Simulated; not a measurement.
# The antimonene bilayer (AB) between two gates

How do the bands of the antimonene bilayer (AB) follow a displacement field between two gates?

Method: plane-wave DFT, PBEsol-D3(BJ), built-in PAW.

### Step 1. Starting point

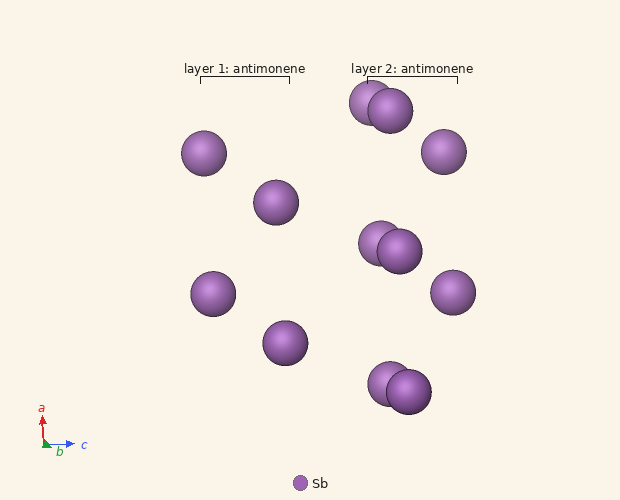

The starting structure, seen from the side, with the c axis across the page (antimony purple). 2×1×1 cells are drawn. Some periodic images of atoms are drawn too.

The cell holds 4 atoms: 4 Sb. Its edges and angles: a = 4.120 Å, b = 4.120 Å, c = 43.600 Å, α = 90.0°, β = 90.0°, γ = 120.0°. Regions: layer 1: antimonene, 2 atoms (2 Sb); layer 2: antimonene, 2 atoms (2 Sb). Vacuum lies along c.

### Step 2. Relaxation

The starting cell is a guess, so the in-plane lattice and the atoms are relaxed first, with the slab cut off from its images along the normal.

Contents of input.yaml:

```yaml
crystal:
  lattice:
    - [4.12, 0.0, 0.0]
    - [-2.06, 3.5680246636, 0.0]
    - [0.0, 0.0, 43.5999999986]
  atoms:
    - { symbol: Sb, position: [0.6666666667, 0.3333333333, 0.4277522936] }
    - { symbol: Sb, position: [0.3333333333, 0.6666666667, 0.4655963303] }
    - { symbol: Sb, position: [0.0, 0.0, 0.5344036697] }
    - { symbol: Sb, position: [0.6666666667, 0.3333333333, 0.5722477064] }
  periodic: [true, true, false]
kpoints:
  mp_grid: { grid: [12, 12, 1] }
hamiltonian:
  xc: pbesol
  dispersion: d3bj
scf:
  occupations: { method: fermi_dirac, width: 0.05 }
  convergence: { dr2_threshold: 1.0e-09 }
relax:
  f_tol: 0.004
  max_steps: 90
  cell: {}
output:
  write_potential: true
  write_density: true
  volumetric_format: npy
```

Command:

```console
dft run input.yaml --threads 4 --pin off --max-ram 12288MiB --backend cpu --events-out ev --progress --plain --runs-dir out
```

Numbers of over 12 decimals in the logs are rounded to 6 here.

Log:

```text
Warning: relax.cell: scf.convergence.dr2_threshold = 1e-9 eV is looser than the 1.50551394521e-10 eV advised for a relaxation that steers and ends on the stress (1e-10 eV for each atom of the cell: 4, times the square of relax.cell.stress_2d_tol = 0.05 N/m over 16.3 Å (the atoms' height at the walk's start and 5 Å past either face), 3.067e-2 GPa, over a crystal's default 0.05). What an SCF threshold leaves in a stress goes as its square root, and in the free energy as the threshold itself, and one threshold admits the most on a small cell: [figures from the program's tests cut] Set scf.convergence.dr2_threshold to 1.50551394521e-10 eV or tighter. [rest of the remark cut]
Engine: dft, aarch64-unknown-linux-gnu
Pseudopotentials: kind: paw
Pseudopotential: Sb, paw, valence charge 15, recommended cutoff 420 eV (normal), Sb.paw
Functional definition: PBEsol
  exchange = pbesol_x
  correlation = pbesol_c
Crystal: 4 atoms, lattice volume = 640.931 Å³
Basis set: ecut = 420 eV, 12397 PW (Γ), exchange–correlation on 60×60×600 points (8 copies of the dense FFT grid, shifted against one another)
Bands: 36, of which v1, the nominal top of the filled ones, is band 30 counted from 1 (29 counted from 0)
Symmetry: 12 space group operations
Space group: P-3m1 (ITA 164), of the structure as read, at distance tolerance 8.6e-5 Å
k-points: 19 of 144
Non-local potential: Sb, projectors of the file, l = 0: 2, l = 1: 2, l = 2: 2, l = 3: 2
PAW form: soft (Blöchl's): semilocal exchange-correlation on the pseudo side does not see the compensation charge
PAW frozen core: Sb, regenerated for the run's functional, and the local potential with it (the file was generated under x = pbe(κ = 0.804, μ = 0.219515), c = pbe(β = 0.066725))
PAW one-centre angular grid: Sb, 590 points (default); XC on 64 Gauss nodes
Initial density: superposition of atomic densities (neutral atoms: chi_scale 0, normalization atom), corrected by the library's trained network
Initial wavefunctions: pseudopotential atomic-orbital guess
Functional: x = pbesol(κ = 0.804, μ = 0.123457), c = pbesol(β = 0.046)
SCF iter   1: F=—  HF=-25632.876823 eV  |F-HF|=—  |Δ(HF+E_count)|=         —  Δρ=1.08e-3  dr2=7.19e-3  ethr=1.77e-3  ⟨swp⟩=15.9  Hψ=4605  notcnv=0
preconditioner: auto → LDOS  [insulator: Δε(μ)=0.362 eV  Ē_g=7.311 eV  σ=0.050 eV  W_gap=0.95  n_scr=66 (ndim 8)  ℏωp=6.6 eV  f_vac=0.759  D(μ)=0.11/eV (n_scr^D=2)  ε∞_Penn≈1.8  β→1.0]
SCF iter   2: F=—  HF=-25632.874900 eV  |F-HF|=—  |Δ(HF+E_count)|=   1.92e-3  Δρ=5.68e-4  dr2=1.53e-2  ethr=1.20e-5  ⟨swp⟩=3.5  Hψ=1826  notcnv=0  defer=8
SCF iter   3: F=—  HF=-25632.875179 eV  |F-HF|=—  |Δ(HF+E_count)|=   2.79e-4  Δρ=5.32e-4  dr2=2.20e-2  ethr=1.20e-5  ⟨swp⟩=3.1  Hψ=1661  notcnv=0  defer=8
SCF iter   4: F=—  HF=-25632.873074 eV  |F-HF|=—  |Δ(HF+E_count)|=   2.11e-3  Δρ=1.92e-4  dr2=2.26e-3  ethr=1.20e-5  ⟨swp⟩=2.5  Hψ=820  notcnv=0  defer=8
SCF iter   5: F=—  HF=-25632.872790 eV  |F-HF|=—  |Δ(HF+E_count)|=   2.84e-4  Δρ=3.80e-5  dr2=8.96e-5  ethr=3.77e-6  ⟨swp⟩=2.2  Hψ=839  notcnv=0  defer=8
SCF iter   6: F=—  HF=-25632.872784 eV  |F-HF|=—  |Δ(HF+E_count)|=   6.26e-6  Δρ=5.70e-6  dr2=2.01e-6  ethr=1.49e-7  ⟨swp⟩=2.7  Hψ=961  notcnv=0  defer=8
SCF iter   7: F=—  HF=-25632.872759 eV  |F-HF|=—  |Δ(HF+E_count)|=   2.48e-5  Δρ=1.83e-6  dr2=6.39e-8  ethr=3.35e-9  ⟨swp⟩=3.2  Hψ=1368  notcnv=0  defer=8
SCF iter   8: F=—  HF=-25632.872759 eV  |F-HF|=—  |Δ(HF+E_count)|=   3.49e-8  Δρ=6.43e-7  dr2=6.50e-9  ethr=1.06e-10  ⟨swp⟩=3.4  Hψ=1429  notcnv=0  defer=8
SCF iter   9: F=—  HF=-25632.872759 eV  |F-HF|=—  |Δ(HF+E_count)|=  1.16e-10  Δρ=1.96e-7  dr2=1.50e-9  ethr=1.67e-12  ⟨swp⟩=11.9  Hψ=4986  notcnv=0
SCF iter  10: F=-25632.872759 eV  HF=-25632.872759 eV  |F-HF|=8.00e-11  |Δ(HF+E_count)|=  4.91e-10  Δρ=2.92e-8  dr2=7.30e-11  ethr=1.67e-12  ⟨swp⟩=9.2  Hψ=3934  notcnv=0
SCF 1 converged in 10 iterations: F = -25632.872759 eV  dr2 = 7.30e-11
  greatest PAW one-centre occupation: 0.996 electrons in one spin orbital (limit 2), on the Sb atom at site 2 (counted from 0), in its partial waves of l = 2
relax step   1: F+E_penalty+E_count = -25632.87275905 eV  Δ(F+E_penalty+E_count) = +0.000e0 eV  max|allowed force component| = 5.151e-1 eV/Å  Δτ_max = 0.0000 Å  P = -2.218 N/m  Ω = 640.931 Å³  fix = [c, alpha, beta]  reactions: c -0.000 N/m  (10 SCF iters, accepted)
Crystal: 4 atoms, lattice volume = 630.742 Å³
Basis set: ecut = 420 eV, 12265 PW (Γ), exchange–correlation on 60×60×600 points (8 copies of the dense FFT grid, shifted against one another)
Initial density: handed on by an earlier stage of this run
Initial wavefunctions: those handed on with the density
iter 1 solved again at ethr=8.56e-5 eV; its pass at ethr=3.10e-3 eV (dr2=5.14e-2 eV) is discarded
SCF iter   1: F=—  HF=-25632.976943 eV  |F-HF|=—  |Δ(HF+E_count)|=         —  Δρ=3.35e-3  dr2=5.15e-2  ethr=8.56e-5  ⟨swp⟩=2.6  Hψ=5048  notcnv=0
preconditioner: auto → LDOS  [insulator: Δε(μ)=0.156 eV  Ē_g=7.627 eV  σ=0.050 eV  W_gap=0.65  n_scr=66 (ndim 8)  ℏωp=6.6 eV  f_vac=0.769  D(μ)=0.64/eV (n_scr^D=4)  ε∞_Penn≈1.8  β→1.0]
SCF iter   2: F=—  HF=-25632.975956 eV  |F-HF|=—  |Δ(HF+E_count)|=   9.87e-4  Δρ=9.34e-4  dr2=4.40e-2  ethr=8.56e-5  ⟨swp⟩=3.8  Hψ=1378  notcnv=0
SCF iter   3: F=—  HF=-25632.971269 eV  |F-HF|=—  |Δ(HF+E_count)|=   4.69e-3  Δρ=5.59e-4  dr2=1.60e-2  ethr=7.34e-5  ⟨swp⟩=3.1  Hψ=1079  notcnv=0
SCF iter   4: F=—  HF=-25632.969542 eV  |F-HF|=—  |Δ(HF+E_count)|=   1.73e-3  Δρ=1.78e-4  dr2=8.91e-4  ethr=2.67e-5  ⟨swp⟩=2.4  Hψ=820  notcnv=0
SCF iter   5: F=—  HF=-25632.969331 eV  |F-HF|=—  |Δ(HF+E_count)|=   2.12e-4  Δρ=4.58e-5  dr2=9.53e-5  ethr=1.49e-6  ⟨swp⟩=3.1  Hψ=1271  notcnv=0
SCF iter   6: F=—  HF=-25632.969320 eV  |F-HF|=—  |Δ(HF+E_count)|=   1.02e-5  Δρ=8.19e-6  dr2=1.39e-6  ethr=1.59e-7  ⟨swp⟩=2.5  Hψ=840  notcnv=0
SCF iter   7: F=—  HF=-25632.969301 eV  |F-HF|=—  |Δ(HF+E_count)|=   1.91e-5  Δρ=2.23e-6  dr2=3.89e-8  ethr=2.32e-9  ⟨swp⟩=3.5  Hψ=1500  notcnv=0
SCF iter   8: F=—  HF=-25632.969301 eV  |F-HF|=—  |Δ(HF+E_count)|=   7.72e-8  Δρ=6.35e-7  dr2=3.80e-9  ethr=6.48e-11  ⟨swp⟩=3.3  Hψ=1422  notcnv=0
SCF iter   9: F=-25632.969301 eV  HF=-25632.969301 eV  |F-HF|=2.89e-9  |Δ(HF+E_count)|=   1.11e-8  Δρ=1.55e-7  dr2=1.31e-10  ethr=1.67e-12  ⟨swp⟩=12.4  Hψ=5072  notcnv=0
SCF 2 converged in 9 iterations: F = -25632.969301 eV  dr2 = 1.31e-10
[...]
SCF iter   3: F=—  HF=-25633.082297 eV  |F-HF|=—  |Δ(HF+E_count)|=   4.44e-3  Δρ=5.23e-4  dr2=2.84e-3  ethr=3.07e-5  ⟨swp⟩=3.1  Hψ=1582  notcnv=0
SCF iter   4: F=—  HF=-25633.081495 eV  |F-HF|=—  |Δ(HF+E_count)|=   8.03e-4  Δρ=9.22e-5  dr2=7.17e-5  ethr=4.73e-6  ⟨swp⟩=2.9  Hψ=1444  notcnv=0
SCF iter   5: F=—  HF=-25633.081472 eV  |F-HF|=—  |Δ(HF+E_count)|=   2.29e-5  Δρ=2.22e-5  dr2=7.91e-6  ethr=1.19e-7  ⟨swp⟩=3.0  Hψ=1388  notcnv=0
SCF iter   6: F=—  HF=-25633.081473 eV  |F-HF|=—  |Δ(HF+E_count)|=   1.67e-6  Δρ=8.26e-6  dr2=1.46e-6  ethr=1.32e-8  ⟨swp⟩=3.8  Hψ=1422  notcnv=0
SCF iter   7: F=—  HF=-25633.081451 eV  |F-HF|=—  |Δ(HF+E_count)|=   2.20e-5  Δρ=2.07e-6  dr2=5.81e-8  ethr=2.44e-9  ⟨swp⟩=2.5  Hψ=1303  notcnv=0
SCF iter   8: F=—  HF=-25633.081451 eV  |F-HF|=—  |Δ(HF+E_count)|=   3.13e-8  Δρ=7.42e-7  dr2=9.77e-9  ethr=9.69e-11  ⟨swp⟩=3.2  Hψ=1450  notcnv=0
SCF iter   9: F=-25633.081451 eV  HF=-25633.081451 eV  |F-HF|=5.25e-9  |Δ(HF+E_count)|=   9.15e-9  Δρ=2.29e-7  dr2=3.59e-10  ethr=1.67e-12  ⟨swp⟩=10.1  Hψ=5640  notcnv=0
SCF 3 converged in 9 iterations: F = -25633.081451 eV  dr2 = 3.59e-10
relax step   3: F+E_penalty+E_count = -25633.08145144 eV  Δ(F+E_penalty+E_count) = -1.122e-1 eV  max|allowed force component| = 8.008e-2 eV/Å  Δτ_max = 0.1985 Å  P = +0.827 N/m  Ω = 623.604 Å³  energy of the carried Pulay correction = +6.958e-4 eV  fix = [c, alpha, beta]  reactions: c +0.000 N/m  (9 SCF iters, accepted)
[...]
relax step   4: F+E_penalty+E_count = -25633.05561287 eV  Δ(F+E_penalty+E_count) = +2.584e-2 eV  max|allowed force component| = 3.396e-1 eV/Å  Δτ_max = 0.1916 Å  P = +1.784 N/m  Ω = 628.686 Å³  energy of the carried Pulay correction = +4.898e-4 eV  fix = [c, alpha, beta]  (8 SCF iters, rejected (line search))
[...]
relax step   5: F+E_penalty+E_count = -25633.10570557 eV  Δ(F+E_penalty+E_count) = -2.425e-2 eV  max|allowed force component| = 4.379e-2 eV/Å  Δτ_max = 0.0762 Å  P = +0.393 N/m  Ω = 635.081 Å³  energy of the carried Pulay correction = +2.329e-4 eV  fix = [c, alpha, beta]  reactions: c +0.000 N/m  (8 SCF iters, accepted)
[...]
relax step   6: F+E_penalty+E_count = -25633.11014806 eV  Δ(F+E_penalty+E_count) = -4.442e-3 eV  max|allowed force component| = 2.133e-2 eV/Å  Δτ_max = 0.0403 Å  P = +0.044 N/m  Ω = 643.381 Å³  energy of the carried Pulay correction = -9.685e-5 eV  fix = [c, alpha, beta]  reactions: c +0.000 N/m  (8 SCF iters, accepted)
[...]
relax step   7: F+E_penalty+E_count = -25633.11020578 eV  Δ(F+E_penalty+E_count) = -5.772e-5 eV  max|allowed force component| = 9.698e-3 eV/Å  Δτ_max = 0.0040 Å  P = +0.027 N/m  Ω = 644.433 Å³  energy of the carried Pulay correction = -1.384e-4 eV  fix = [c, alpha, beta]  reactions: c +0.000 N/m  (6 SCF iters, accepted)
[...]
relax step   8: F+E_penalty+E_count = -25633.11020999 eV  Δ(F+E_penalty+E_count) = -4.210e-6 eV  max|allowed force component| = 2.932e-4 eV/Å  Δτ_max = 0.0007 Å  P = -0.001 N/m  Ω = 644.645 Å³  energy of the carried Pulay correction = -1.467e-4 eV  fix = [c, alpha, beta]  reactions: c -0.000 N/m  (5 SCF iters, accepted)
Initial wavefunctions: pseudopotential atomic-orbital guess (no wavefunctions were taken with the density)
iter 1 solved again at ethr=1.70e-6 eV; its pass at ethr=3.10e-3 eV (dr2=1.02e-3 eV) is discarded
SCF iter   1: F=—  HF=-25633.110376 eV  |F-HF|=—  |Δ(HF+E_count)|=         —  Δρ=2.98e-6  dr2=2.74e-8  ethr=1.70e-6  ⟨swp⟩=4.8  Hψ=6876  notcnv=0
eigensolver tolerance schedule: the retry pair's looser diagonalisation over-reported the residual by 37217.64 of it (diagonalisation noise at an unbounded share of the residual, at the tolerance the schedule requests for it); recorded, not acted on — ethr = c·dr2/N_el stays at c = 1.0e-1
SCF iter   2: F=—  HF=-25633.110356 eV  |F-HF|=—  |Δ(HF+E_count)|=   2.02e-5  Δρ=2.19e-6  dr2=3.85e-8  ethr=4.56e-11  ⟨swp⟩=7.2  Hψ=2894  notcnv=0
SCF iter   3: F=—  HF=-25633.110356 eV  |F-HF|=—  |Δ(HF+E_count)|=   1.35e-8  Δρ=6.07e-7  dr2=3.69e-9  ethr=4.56e-11  ⟨swp⟩=2.1  Hψ=1256  notcnv=0
SCF iter   4: F=-25633.110356 eV  HF=-25633.110356 eV  |F-HF|=1.27e-10  |Δ(HF+E_count)|=   1.47e-9  Δρ=2.88e-7  dr2=7.63e-10  ethr=1.67e-12  ⟨swp⟩=16.6  Hψ=5961  notcnv=0
SCF 9 converged in 4 iterations: F = -25633.110356 eV  dr2 = 7.63e-10
relax step   9: F+E_penalty+E_count = -25633.11035560 eV  Δ(F+E_penalty+E_count) = -1.456e-4 eV  max|allowed force component| = 3.182e-4 eV/Å  Δτ_max = 0.0000 Å  P = -0.001 N/m  Ω = 644.645 Å³  fix = [c, alpha, beta]  reactions: c -0.000 N/m  stress off target by 1.03e-3 N/m on what of the cell is left free  SCF on the basis re-selected at this cell (its energy is not comparable with the rows above)  (4 SCF iters)
basis re-selected at this cell: Δ(F+E_penalty+E_count) = -1.456e-4 eV, ΔP = +0.000 N/m vs the last step (what re-selecting the basis moved, of the pressure what is left beyond the Pulay correction that the steps carried, after the strain that the cell walked since its last selection, with what the two solves' SCF thresholds leave and, on support functions, any second-order correction that the steps lacked; it is no m [...]
SCF converged after 4 iterations
Free energy (F): -25633.110356 eV
Harris-Foulkes:  -25633.110356 eV  (|F-HF|=1.27e-10)
Internal energy: -25633.102829 eV  (E = F + TS)
E sigma→0 (E₀):  -25633.106592 eV
Entropy (-TS):   -0.007527 eV (-1.882 meV/atom)
Fermi energy:    -3.923831 eV
--- Per-component energies (eV) ---
  E_band       = -1524.339803
  E_kinetic    = 830.796723
  E_local      = -192932.742988  (includes V_loc(G=0)·N_el)
  E_nonlocal   = 1456.840152
  E_hartree    = 95741.737436
  E_xc         = -549.776843
  E_vxc        = -386.161065  (∫ρ·V_xc dr)
  E_paw        = -17998.773593  (= ΣΔE_a)
  E_vpaw       = -1976.542912  (= ΣTr[D̂ρ^β])
  E_aug_tail   = -0.000007  (compensation charges beyond the density's cutoff)
  E_ewald      = 87818.745682
  E_disp       = -1.256820  (pairwise vdW)
  E_core_change = 1.327428  (= ΣΔE_core)
  E_smearing   = -0.007527  (= −TS)
  E_closure    = 0.000000  (closes the sum)
  Σ components = -25633.110356   (vs F -25633.110356, Δ=0.00e0)
--- Forces (eV/Å), atoms counted from 1 ---
  atom   1  Sb     0.00000000     0.00000000     0.00018717
  atom   2  Sb     0.00000000     0.00000000    -0.00031824
  atom   3  Sb     0.00000000    -0.00000000     0.00031824
  atom   4  Sb    -0.00000000    -0.00000000    -0.00018717
  max |Σ_I F_I| component: 2.71e-20 eV/Å
--- 2D stress c σ (N/m, compression-positive) ---
       -0.001033       0.000000       0.000000
       -0.000000      -0.001033       0.000000
        0.000000       0.000000       0.000000
  P = ½ c Tr σ = -0.0010 N/m
--- Band table (eV; the first three rows and the last of 19) ---
  k-point 0: bands = [... 26 lower, -5.4382, -5.0775, -5.0775, -4.2784, -3.6862, -2.9425, -2.9425, -1.9014, ... 2 higher]
  k-point 1: bands = [... 26 lower, -5.6995, -5.6265, -5.1368, -3.9479, -3.4623, -2.7876, -2.7845, -1.9753, ... 2 higher]
  k-point 2: bands = [... 26 lower, -6.1720, -5.7296, -5.3998, -4.6877, -3.1417, -2.4983, -2.4441, -1.6619, ... 2 higher]
  k-point 18: bands = [... 26 lower, -7.6529, -6.7747, -6.7747, -6.1286, -2.9547, -2.9547, -2.2588, -0.3482, ... 2 higher]
  the weakly bound empty levels are not read free of the cell's end (no_gap_told)
--- Relaxed structure (8 steps of the walk, 7 accepted, 1 SCFs on fresh bases) ---
  F+E_penalty+E_count = -25633.11035560 eV   max|allowed force component| = 3.182e-4 eV/Å   (the final SCF, on the basis selected at the relaxed cell)
  cell:  # Å, volume = 644.6446 Å³
    - [4.131917, 0, 0.0]
    - [-2.065959, 3.578345, 0.0]
    - [0.0, 0.0, 43.5999999986]
  atoms:
    - { symbol: Sb, position: [0.666667, 0.333333, 0.438214] }
    - { symbol: Sb, position: [0.333333, 0.666667, 0.474435] }
    - { symbol: Sb, position: [2.31296463409722e-18, 1.3877787809430056e-17, 0.525565] }
    - { symbol: Sb, position: [0.666667, 0.333333, 0.561786] }
```

Elapsed: 75 s, on 4 threads of Arm Neoverse V1, shared host; peak memory 1.2 GiB; 4.9 min of CPU time.

The steps of the relaxation:

```csv
step,energy less that of the first step (eV),largest force component (eV/Å),volume (Å³)
1,0.0000,0.5151,640.93
2,-0.0965,0.6508,630.74
3,-0.2087,0.0801,623.60
4,-0.1829,0.3396,628.69
5,-0.2329,0.0438,635.08
6,-0.2374,0.0213,643.38
7,-0.2374,0.0097,644.43
8,-0.2375,0.0003,644.64
9*,-0.2376,0.0003,644.64
```

Relaxation steps marked * repeat the geometry before them on a plane-wave basis chosen anew for their cell, so energy and pressure can jump there. Relaxation step 4 was tried and not accepted.

The run keeps the 12 symmetry operations that it works with, so distortions that break them were not tested.

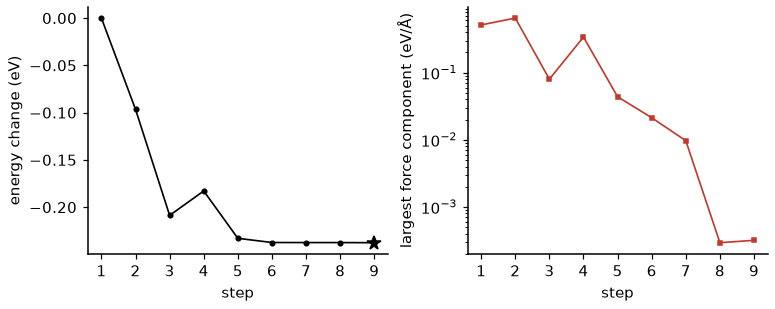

Energy and largest force along the relaxation. Stars mark steps on a basis chosen anew.

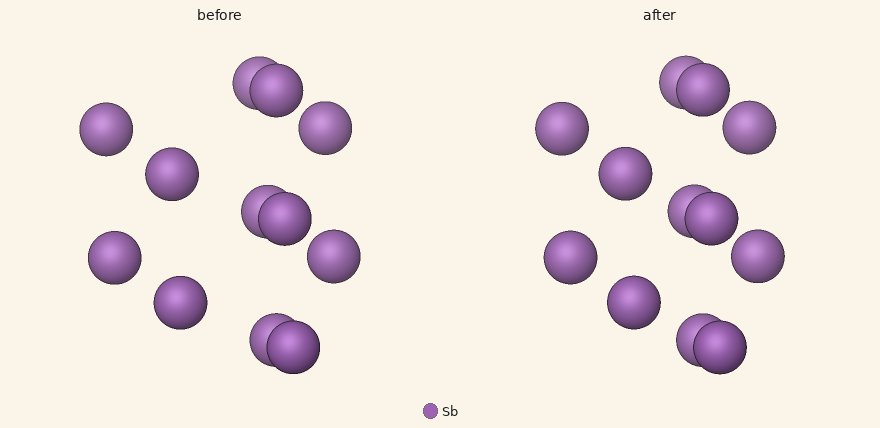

The structure before and after the relaxation, drawn at the same scale.

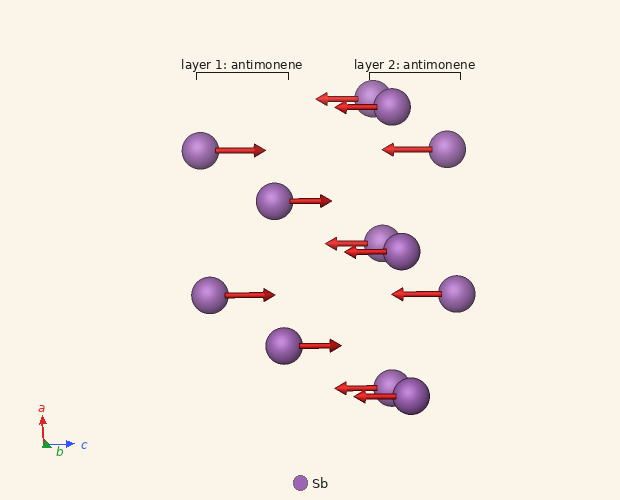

Displacements in the relaxation, exaggerated, measured against the changing cell; the longest in the cell stands for 0.46 Å. 2×1×1 cells are drawn. Some periodic images of atoms are drawn too.

```csv
cell as run,before,after,change
a (Å),4.120,4.132,+0.3 %
b (Å),4.120,4.132,+0.3 %
```

The atoms that moved most (Å, along periodic axes as changes of fractional coordinates times the final cell, across vacuum about the mean position):

```csv
atom,dx,dy,dz,length
Sb1,0.000,0.000,0.456,0.456
Sb4,0.000,0.000,-0.456,0.456
Sb2,0.000,0.000,0.385,0.385
Sb3,0.000,0.000,-0.385,0.385
```

Numbers from this step:

```yaml
energy_at_zero_smearing: -25633.1066 eV
```

The lattice constant a goes from 4.120 to 4.132 Å.

[end of part 1 of 3]

[Logs are printed without paths, hosts, clocks, repeated set-up lines and the standing remarks that a program may print on its own settings, such as how far it seeks lower states.]

[Hosts, paths, dates, database ids (printed as entryN), source tags and the programs' standing remarks are cut or masked in the printed files.]

[Maps of the electrostatic potential energy from the program leave out the sawtooth potential of an applied field or a dipole correction, so their vacuum need not be flat; planar profiles and work functions include it.]
